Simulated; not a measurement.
# Electronic density of states of amorphous GeSe₃

Amorphous GeSe₃. The cell has 124 atoms. It was melted and quenched with a machine-learned potential, then relaxed with the functional used here. An RPBE calculation by the program (a plane-wave cutoff of 420 eV and the Γ point alone). The curves show what each element contributes.

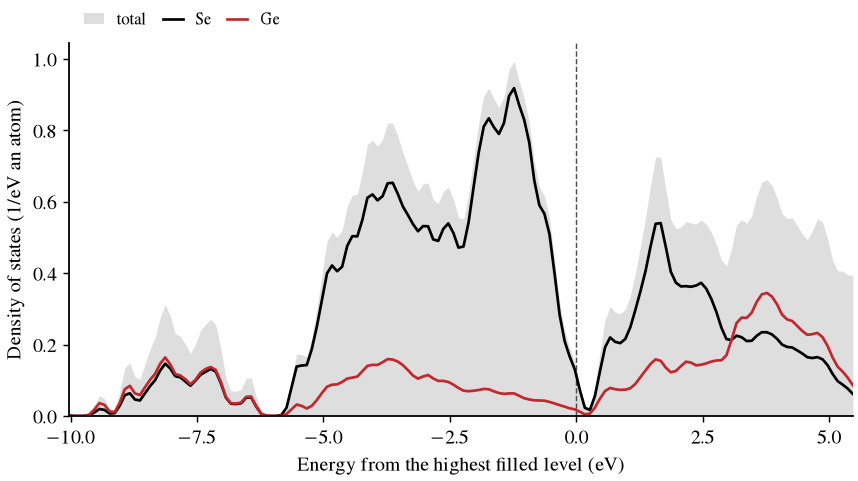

The gap between the highest filled and the lowest empty level is 0.5 eV. Only the Γ point was run; other k-points may narrow this a little. The uppermost 1.5 eV of filled states are almost all Se p. In the first eV above the gap, Se p has the largest share (about 70 %). Above the gap the curves fall short of the total, since atomic orbitals describe the empty states only in part. Gaps from RPBE are as a rule too small. This cell is one sample of the disorder; single levels at the edges of the gap, and with them its width, differ from sample to sample.

The run (SCF and DOS, RPBE, GeSe3, 124 atoms, k-mesh 1×1×1, cutoff 420 eV) took 2.2 min on 16 threads of Arm Neoverse V1, shared host.
